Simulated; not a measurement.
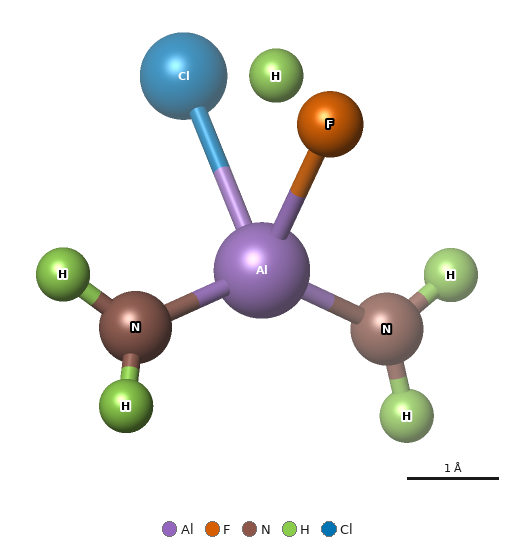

Figure 1. The starting structure (ball-and-stick view, seen at a tilt). Sticks mark near contacts.

Run report: AlN2H5ClF, geometry relaxation

- system: AlN2H5ClF
- method: RKS PBE/def2-SVP

The input holds or restrains some coordinates. It belongs to a series of runs on one base structure; here: pulled along the bonds that form and break, towards end A.

The input:
```yaml
crystal:
  periodic: [false, false, false]
  atoms:
    - { symbol: Al, position_ang: [-0.0849, 0.0352, -0.1135] }
    - { symbol: F, position_ang: [1.0084, 0.7025, 1.567] }
    - { symbol: "N", position_ang: [0.9731, 0.1925, -1.5189] }
    - { symbol: "N", position_ang: [-1.7815, 0.3321, 0.2778] }
    - { symbol: H, position_ang: [1.056, -0.4902, 1.6664] }
    - { symbol: Cl, position_ang: [0.7396, -2.116, 1.0991] }
    - { symbol: H, position_ang: [1.8523, -0.3059, -1.5637] }
    - { symbol: H, position_ang: [0.9179, 0.8372, -2.2912] }
    - { symbol: H, position_ang: [-2.1542, 0.1768, 1.206] }
    - { symbol: H, position_ang: [-2.5268, 0.6359, -0.3289] }
basis:
  gaussian: { orbitals: def2-SVP }
hamiltonian:
  xc: pbe
relax:
  f_tol: 0.15
  max_steps: 25
  restrain:
    - { distance: [0, 5], at: 3.53, k: 30.0 }
    - { distance: [4, 1], at: 2.18, k: 30.0 }
    - { distance: [0, 1], at: 1.78, k: 30.0 }
    - { distance: [4, 5], at: 1.33, k: 30.0 }
```

Hardware: 2 threads of AMD EPYC (Zen 5), 16 GiB of memory available, shared host.

Command:
```bash
dft run input.yaml --threads 2 --pin off --max-ram 3072MiB --backend cpu --events-out ev --progress --plain --runs-dir out
```

Output:
```
The last accepted step is kept in [file] (removed where the run ends without a failure and the disk answers)
Engine: dft, x86_64-unknown-linux-gnu
Functional definition: PBE
  parameter kappa = 0.804
  parameter beta = 0.06672455060314922
  exchange = pbe_x(kappa = kappa, mu = beta*pi^2/3)
  correlation = pbe_c(beta = beta)
1170 factors; their error is unknown
mean field evaluation 1: about -24858.6169 eV, gradient 9.3e1 eV
mean field evaluation 2: about -24783.4040 eV, gradient 1.7e2 eV
mean field evaluation 4: about -24875.5158 eV, gradient 1.7e1 eV
mean field evaluation 8: about -24876.0500 eV, gradient 8.3e-2 eV
mean field evaluation 16: about -24875.9867 eV, gradient 6.0e-5 eV
mean field -24875.98672094 eV, -914.1756504452 hartree, gradient 6.0e-5 eV, S^2 0.000000; 0 other end points of the search recorded, 0 dependent functions left out
the calculation of the forces begins
reference -24875.98676067 eV, -914.1756519053 hartree; 29, 29 occupied and 74, 74 virtual orbitals, 1170 factors
relax step   1: F+E_penalty+E_count = -24875.98672094 eV  Δ(F+E_penalty+E_count) = +0.000e0 eV  max|allowed force component| = 2.480e0 eV/Å  E_restraint = 31.66793121 eV  max|allowed force component, restraints' pulls added| = 4.011e1 eV/Å  Δτ_max = 0.0000 Å  (27 SCF iters, accepted)
  distance Al 0 - Cl 5 = 2.6034 Å
  distance H 4 - F 1 = 1.1978 Å
  distance Al 0 - F 1 = 2.1130 Å
  distance H 4 - Cl 5 = 1.7508 Å
these checks for a lower state are left out or cut short: starts, cluster_reference, orbital_swaps, neighbouring_geometries, increment
1170 factors; their error is unknown
mean field -24875.65012780 eV, -914.1632808753 hartree, gradient 2.5e-5 eV, S^2 0.000000; 0 other end points of the search recorded, 0 dependent functions left out
[... from here on the field's lines of each further geometry are left out, up to the last ...]
relax step   2: F+E_penalty+E_count = -24875.65012780 eV  Δ(F+E_penalty+E_count) = +3.366e-1 eV  max|allowed force component| = 2.525e0 eV/Å  E_restraint = 15.07992041 eV  max|allowed force component, restraints' pulls added| = 2.885e1 eV/Å  Δτ_max = 0.1946 Å  (33 SCF iters, accepted)
relax step   3: F+E_penalty+E_count = -24875.81752529 eV  Δ(F+E_penalty+E_count) = -1.674e-1 eV  max|allowed force component| = 2.669e0 eV/Å  E_restraint = 5.14610463 eV  max|allowed force component, restraints' pulls added| = 1.560e1 eV/Å  Δτ_max = 0.1949 Å  (34 SCF iters, accepted)
relax step   4: F+E_penalty+E_count = -24876.05134696 eV  Δ(F+E_penalty+E_count) = -2.338e-1 eV  max|allowed force component| = 1.773e0 eV/Å  E_restraint = 0.39106574 eV  max|allowed force component, restraints' pulls added| = 3.455e0 eV/Å  Δτ_max = 0.1946 Å  (34 SCF iters, accepted)
relax step   5: F+E_penalty+E_count = -24876.17087390 eV  Δ(F+E_penalty+E_count) = -1.195e-1 eV  max|allowed force component| = 1.326e0 eV/Å  E_restraint = 0.02250476 eV  max|allowed force component, restraints' pulls added| = 5.144e-1 eV/Å  Δτ_max = 0.1943 Å  (28 SCF iters, accepted)
relax step   6: F+E_penalty+E_count = -24876.29579846 eV  Δ(F+E_penalty+E_count) = -1.249e-1 eV  max|allowed force component| = 9.369e-1 eV/Å  E_restraint = 0.01738410 eV  max|allowed force component, restraints' pulls added| = 5.126e-1 eV/Å  Δτ_max = 0.1944 Å  (27 SCF iters, accepted)
relax step   7: F+E_penalty+E_count = -24876.34318825 eV  Δ(F+E_penalty+E_count) = -4.739e-2 eV  max|allowed force component| = 1.029e0 eV/Å  E_restraint = 0.01113114 eV  max|allowed force component, restraints' pulls added| = 8.559e-1 eV/Å  Δτ_max = 0.1928 Å  (34 SCF iters, accepted)
relax step   8: F+E_penalty+E_count = -24876.42074042 eV  Δ(F+E_penalty+E_count) = -7.755e-2 eV  max|allowed force component| = 9.131e-1 eV/Å  E_restraint = 0.01838506 eV  max|allowed force component, restraints' pulls added| = 2.012e-1 eV/Å  Δτ_max = 0.2000 Å  (28 SCF iters, accepted)
relax step   9: F+E_penalty+E_count = -24876.44732598 eV  Δ(F+E_penalty+E_count) = -2.659e-2 eV  max|allowed force component| = 9.260e-1 eV/Å  E_restraint = 0.02234394 eV  max|allowed force component, restraints' pulls added| = 3.382e-1 eV/Å  Δτ_max = 0.2000 Å  (34 SCF iters, accepted)
relax step  10: F+E_penalty+E_count = -24876.45839004 eV  Δ(F+E_penalty+E_count) = -1.106e-2 eV  max|allowed force component| = 9.024e-1 eV/Å  E_restraint = 0.02165839 eV  max|allowed force component, restraints' pulls added| = 1.874e-1 eV/Å  Δτ_max = 0.1793 Å  (27 SCF iters, accepted)
the calculation of the forces begins
reference -24876.46031754 eV, -914.1930547990 hartree; 29, 29 occupied and 74, 74 virtual orbitals, 1170 factors
relax step  11: F+E_penalty+E_count = -24876.46027536 eV  Δ(F+E_penalty+E_count) = -1.885e-3 eV  max|allowed force component| = 9.443e-1 eV/Å  E_restraint = 0.02119988 eV  max|allowed force component, restraints' pulls added| = 1.187e-1 eV/Å  Δτ_max = 0.0751 Å  (28 SCF iters, accepted)
  distance Al 0 - Cl 5 = 3.5278 Å
  distance H 4 - F 1 = 2.1721 Å
  distance Al 0 - F 1 = 1.7455 Å
  distance H 4 - Cl 5 = 1.3175 Å
1170 factors; their error is unknown
mean field evaluation 96: about -24765.5705 eV, gradient 1.8e2 eV
```

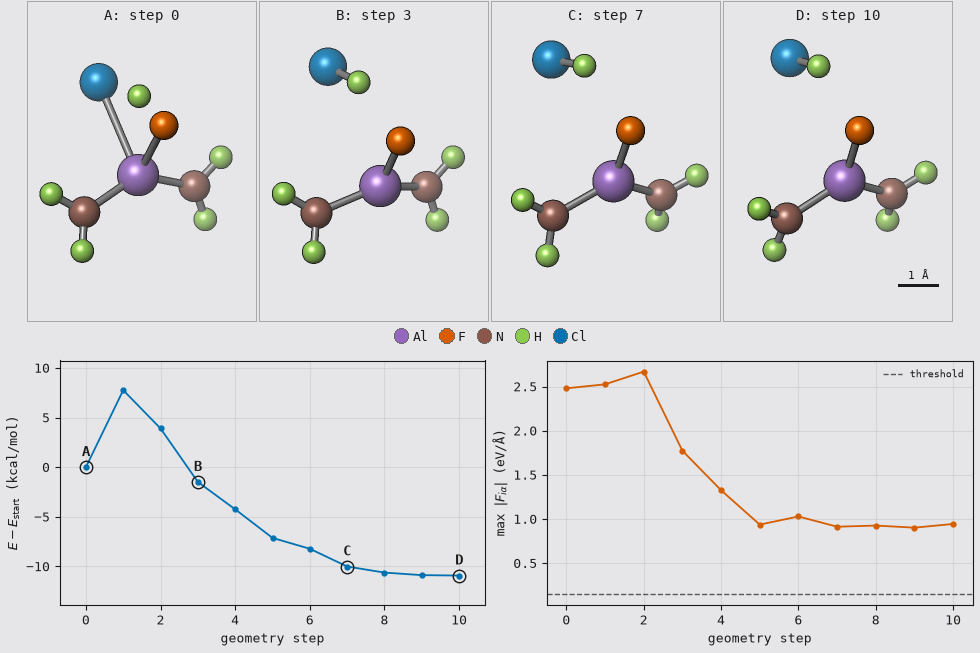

Figure 2. Frames of the restrained relaxation (ball-and-stick view, seen at a tilt) above the curves, on which the letters mark them (the first geometry is step 0 here and step 1 in the log).

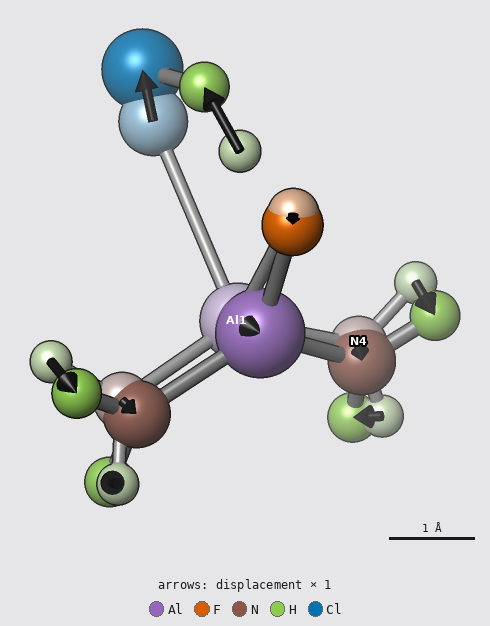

Figure 3. Start (faint) and end (solid) with the displacements as black arrows, at true length (ball-and-stick view, seen at a tilt). The two geometries are laid on each other by the best rigid fit. The energy falls by 10.9 kcal/mol in 10 geometry steps. Largest force component: 2.5 eV/Å at the start, 0.94 eV/Å at the end. The largest move after the best rigid fit is that of H5, 0.93 Å. By element the largest moves are H 0.93 Å, Cl 0.63 Å, Al 0.49 Å, N 0.25 Å, F 0.14 Å. Among the contacts that change: Al1–Cl6 2.603 → 3.528 Å, H5–Cl6 1.751 → 1.317 Å, Al1–F2 2.113 → 1.746 Å, N3–H7 1.012 → 1.022 Å. New bonds form: H5–Cl6 (1.75 → 1.32 Å). Among the angles that change: N3–Al1–N4 137.5° → 125.8°, F2–Al1–N4 105.5° → 116.9°, F2–Al1–N3 107.1° → 117.0°. (Atoms are counted from 1 in the order of the input.)

```
mean field -24876.46027536 eV, -914.1930532489 hartree, gradient 2.4e-5 eV, S^2 0.000000; 1 other end points of the search recorded, 0 dependent functions left out
the calculation of the forces begins
reference -24876.46031754 eV, -914.1930547990 hartree; 29, 29 occupied and 74, 74 virtual orbitals, 1170 factors
Total energy: -24876.46031754 eV, -914.1930547990 hartree
Atom 0 at     0.008903     0.503437     0.001638 Å, force     0.580924     0.090366     0.944264 eV/Å
Atom 1 at     0.949081     0.726023     1.455375 Å, force    -0.537061    -0.380390    -0.822011 eV/Å
Atom 2 at     0.897163     0.432962    -1.528158 Å, force     0.026310    -0.010752    -0.118729 eV/Å
Atom 3 at    -1.754392     0.544174     0.174298 Å, force    -0.011852     0.006528     0.016309 eV/Å
Atom 4 at     1.244216    -1.366475     1.957626 Å, force    -0.121763    -0.111755    -0.184569 eV/Å
Atom 5 at     0.931022    -2.558364     1.491693 Å, force     0.070861     0.402493     0.103399 eV/Å
Atom 6 at     1.912997     0.352435    -1.600457 Å, force    -0.011484     0.014144     0.020683 eV/Å
Atom 7 at     0.475353     0.351516    -2.455663 Å, force     0.010193    -0.006531     0.046201 eV/Å
Atom 8 at    -2.231811     0.649012     1.071095 Å, force    -0.004523     0.001474    -0.004783 eV/Å
Atom 9 at    -2.432631     0.365381    -0.567346 Å, force    -0.001604    -0.005576    -0.000764 eV/Å
Dipole moment:    -0.236964     0.093177    -0.362085 e Å
```

Trajectory as extended XYZ (Å, eV, eV/Å), 11 frames, from step=1 to step=11:
```
10
Properties=species:S:1:pos:R:3:forces:R:3 step=1 energy=-24875.98672
Al   -0.0849    0.0352   -0.1135    1.0674  -0.5058   1.5154
F     1.0084    0.7025    1.5670   -0.7398  -2.4801  -0.8470
N     0.9731    0.1925   -1.5189   -0.3501  -0.0778   0.1892
N    -1.7815    0.3321    0.2778    0.3730   0.0123  -0.1092
H     1.0560   -0.4902    1.6664    0.0649   0.9545  -0.1031
Cl    0.7396   -2.1160    1.0991   -0.2029   1.9295  -0.2329
H     1.8523   -0.3059   -1.5637    0.3729  -0.3251   0.0263
H     0.9179    0.8372   -2.2912   -0.1492   0.4298  -0.4132
H    -2.1542    0.1768    1.2060   -0.0819  -0.0534   0.4495
H    -2.5268    0.6359   -0.3289   -0.3542   0.1161  -0.4751
10
Properties=species:S:1:pos:R:3:forces:R:3 step=2 energy=-24875.65013
Al   -0.0913    0.2086   -0.1274    1.8027   0.1206   2.4206
F     0.9597    0.7877    1.4924   -1.1387  -2.1053  -1.4970
N     0.9709    0.1993   -1.5264   -0.1148  -0.2253  -0.0150
N    -1.7892    0.3384    0.2758    0.0074   0.0207  -0.0366
H     1.0480   -0.6841    1.6512   -0.1521  -0.7085  -0.4446
Cl    0.8167   -2.1950    1.2176    0.0740   2.5252   0.2236
H     1.8526   -0.3083   -1.5603    0.0949  -0.1336   0.1033
H     0.9202    0.8403   -2.2997   -0.0757   0.4274  -0.5949
H    -2.1538    0.1767    1.2096   -0.0027   0.0340   0.3078
H    -2.5339    0.6364   -0.3326   -0.4951   0.0447  -0.4671
10
Properties=species:S:1:pos:R:3:forces:R:3 step=3 energy=-24875.81752
Al   -0.0893    0.3524   -0.1285    2.0829   0.4922   2.6692
F     0.9065    0.8956    1.4125   -1.2528  -1.5527  -1.7237
N     0.9687    0.1987   -1.5287   -0.2144  -0.1094  -0.2089
N    -1.7915    0.3388    0.2748   -0.2135   0.0277  -0.1657
H     1.0575   -0.8784    1.6619   -0.1454  -1.2459  -0.3888
Cl    0.8666   -2.2537    1.2961    0.1555   2.1198   0.3321
H     1.8530   -0.3091   -1.5580   -0.0039  -0.0389   0.1559
H     0.9198    0.8426   -2.3053    0.0005   0.2584  -0.5316
H    -2.1529    0.1780    1.2123    0.0453   0.1075   0.2140
H    -2.5385    0.6353   -0.3369   -0.4543  -0.0587  -0.3526
10
Properties=species:S:1:pos:R:3:forces:R:3 step=4 energy=-24876.05135
Al   -0.0818    0.5253   -0.1277    1.4312  -0.0730   1.7734
F     0.8405    0.9840    1.3190   -0.6689  -0.7831  -0.8988
N     0.9590    0.2011   -1.5356   -0.4349   0.1766  -0.2145
N    -1.7941    0.3420    0.2680   -0.1093   0.1286  -0.3267
H     1.0872   -1.0671    1.6990    0.0261  -0.1086  -0.0147
Cl    0.9199   -2.3400    1.3811    0.0113   0.5148   0.0201
H     1.8475   -0.3056   -1.5511   -0.1048   0.0712   0.2120
H     0.9210    0.8454   -2.3203    0.0804   0.0470  -0.4205
H    -2.1490    0.1863    1.2131    0.0988   0.1891   0.0598
H    -2.5502    0.6287   -0.3455   -0.3300  -0.1627  -0.1902
10
Properties=species:S:1:pos:R:3:forces:R:3 step=5 energy=-24876.17087
Al   -0.0709    0.5713   -0.1159    0.9215  -0.3241   1.3260
F     0.8343    0.9294    1.3365   -0.4557  -0.5137  -0.6512
N     0.9206    0.2351   -1.5620   -0.4081   0.3485  -0.2413
N    -1.8012    0.3811    0.2360   -0.1850   0.2364  -0.4027
H     1.1943   -1.1698    1.8244   -0.0581  -0.0454  -0.0891
Cl    0.9571   -2.4057    1.4419    0.0453   0.3769   0.0342
H     1.8116   -0.2659   -1.5643   -0.0261   0.0630   0.1677
H     0.8826    0.8646   -2.3658    0.0493  -0.1045  -0.1782
H    -2.1636    0.2860    1.1893    0.0669   0.1985  -0.0754
H    -2.5647    0.5739   -0.4200    0.0498  -0.2356   0.1099
10
Properties=species:S:1:pos:R:3:forces:R:3 step=6 energy=-24876.29580
Al   -0.0464    0.5085   -0.0686    0.5670   0.0246   0.9369
F     0.8510    0.8568    1.3900   -0.4642  -0.5893  -0.7051
N     0.8870    0.2673   -1.5745   -0.2613   0.2404  -0.0747
N    -1.8038    0.4336    0.2117   -0.3340   0.1620  -0.2540
H     1.2379   -1.2297    1.8908   -0.0753  -0.1620  -0.1307
Cl    1.0307   -2.4704    1.4914    0.0422   0.5058   0.0583
H     1.7978   -0.1967   -1.5950    0.0004   0.0566   0.0651
H     0.7953    0.8785   -2.3926   -0.0047  -0.1707   0.0467
H    -2.2073    0.4733    1.1610    0.1116   0.1082  -0.4551
H    -2.5423    0.4788   -0.5142    0.4183  -0.1758   0.5126
10
Properties=species:S:1:pos:R:3:forces:R:3 step=7 energy=-24876.34319
Al   -0.0378    0.5254   -0.0477    0.5508  -0.1958   1.0289
F     0.8609    0.7288    1.4449   -0.5332  -0.2978  -0.9272
N     0.8536    0.3007   -1.5791   -0.0955   0.2261  -0.0405
N    -1.8029    0.5011    0.1819   -0.5587   0.0388  -0.3991
H     1.3231   -1.3086    2.0405   -0.2137  -0.4105  -0.4261
Cl    1.0668   -2.4757    1.4550    0.1350   0.6671   0.2860
H     1.7848   -0.1245   -1.5975   -0.0318   0.0808   0.0030
H     0.7047    0.8493   -2.4344    0.0006  -0.1920   0.1685
H    -2.2386    0.6557    1.1066    0.0918  -0.0420  -0.5494
H    -2.5147    0.3481   -0.5701    0.6547   0.1253   0.8559
10
Properties=species:S:1:pos:R:3:forces:R:3 step=8 energy=-24876.42074
Al   -0.0467    0.4891   -0.0090    0.4451   0.0286   0.9131
F     0.8374    0.7172    1.4810   -0.4671  -0.3840  -0.8541
N     0.8706    0.2943   -1.5203   -0.0466   0.1572  -0.0871
N    -1.8165    0.5641    0.1568    0.0594   0.0025  -0.1028
H     1.3502   -1.3371    1.9642   -0.1373  -0.1674  -0.2441
Cl    1.1412   -2.5169    1.4108    0.0445   0.4499   0.1502
H     1.8497   -0.0042   -1.5333   -0.0749   0.0627  -0.0455
H     0.5989    0.6795   -2.4325    0.0662  -0.1735   0.2012
H    -2.2745    0.7590    1.0503   -0.0166   0.0138  -0.0680
H    -2.5103    0.3550   -0.5677    0.1274   0.0102   0.1373
10
Properties=species:S:1:pos:R:3:forces:R:3 step=9 energy=-24876.44733
Al    0.0128    0.5079    0.0332    0.5409   0.0407   0.9260
F     0.9163    0.7301    1.5093   -0.4950  -0.3806  -0.8557
N     0.8825    0.3988   -1.5014   -0.0088   0.0572  -0.3382
N    -1.7514    0.5393    0.1572   -0.1130   0.0507   0.0669
H     1.2464   -1.3673    1.9607   -0.0818  -0.1021  -0.1800
Cl    1.0350   -2.5600    1.4435    0.0301   0.4007   0.1123
H     1.8694    0.1669   -1.6140    0.0573   0.0111   0.0323
H     0.4541    0.5419   -2.4238    0.0726  -0.0641   0.2306
H    -2.2604    0.8141    0.9985   -0.0159  -0.0160   0.0170
H    -2.4048    0.2285   -0.5630    0.0137   0.0026  -0.0112
10
Properties=species:S:1:pos:R:3:forces:R:3 step=10 energy=-24876.45839
Al    0.0031    0.5134    0.0149    0.6083   0.0466   0.9024
F     0.9215    0.7186    1.4845   -0.4947  -0.3381  -0.8493
N     0.8961    0.4235   -1.5152    0.0249   0.0198   0.1874
N    -1.7619    0.5805    0.1626   -0.0162  -0.0228  -0.0077
H     1.2689   -1.3746    1.9494   -0.1269  -0.1116  -0.1955
Cl    0.9806   -2.5582    1.4475    0.0620   0.3964   0.1194
H     1.9076    0.3029   -1.5883   -0.0208   0.0056  -0.0209
H     0.4587    0.3628   -2.4324   -0.0130  -0.0145  -0.1447
H    -2.2534    0.7168    1.0472   -0.0068  -0.0003   0.0039
H    -2.4214    0.3143   -0.5701   -0.0167   0.0189   0.0050
10
Properties=species:S:1:pos:R:3:forces:R:3 step=11 energy=-24876.46028
Al    0.0089    0.5034    0.0016    0.5809   0.0904   0.9443
F     0.9491    0.7260    1.4554   -0.5371  -0.3804  -0.8220
N     0.8972    0.4330   -1.5282    0.0263  -0.0108  -0.1187
N    -1.7544    0.5442    0.1743   -0.0119   0.0065   0.0163
H     1.2442   -1.3665    1.9576   -0.1218  -0.1118  -0.1846
Cl    0.9310   -2.5584    1.4917    0.0709   0.4025   0.1034
H     1.9130    0.3524   -1.6005   -0.0115   0.0141   0.0207
H     0.4754    0.3515   -2.4557    0.0102  -0.0065   0.0462
H    -2.2318    0.6490    1.0711   -0.0045   0.0015  -0.0048
H    -2.4326    0.3654   -0.5673   -0.0016  -0.0056  -0.0008
```

Key numbers:

```csv
quantity,value
outcome,converged under the restraints of the input
total energy,−24876.4603 eV
mean-field energy,−24876.4603 eV
"largest force (length of the vector) at the end, held atoms and coordinates included",1.112 eV/Å
wall time,8 s (CPU time 15 s)
peak memory,0.17 GiB
```
